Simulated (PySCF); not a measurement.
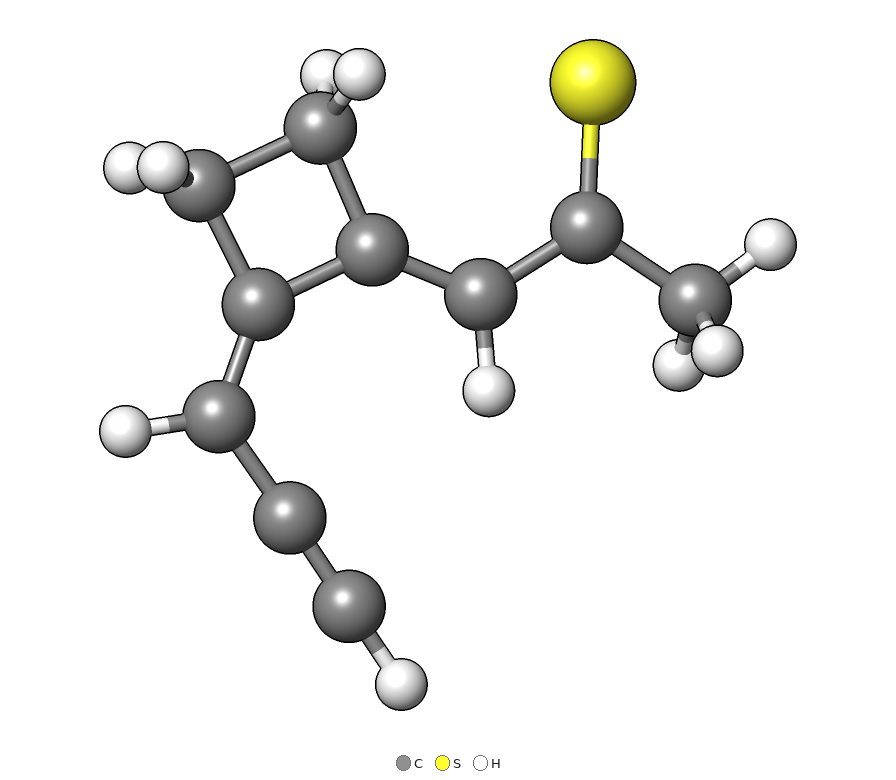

(Drawn from a calculation with PySCF.)

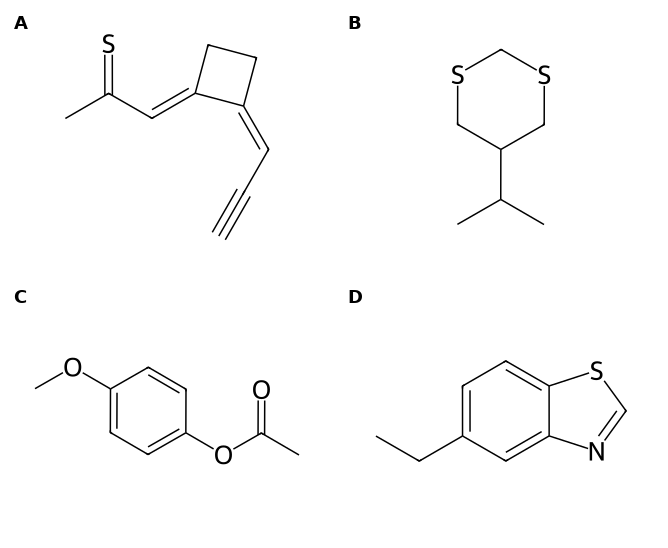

Which structural formula matches the 3D model?

A, `C#C/C=C1/CC/C1=C\C(C)=S`.

Timing: 4 timed runs behind this (inputs of 20 to 23 atoms) took 2.4 to 4.2 min of wall time each, on one thread (processor not recorded).
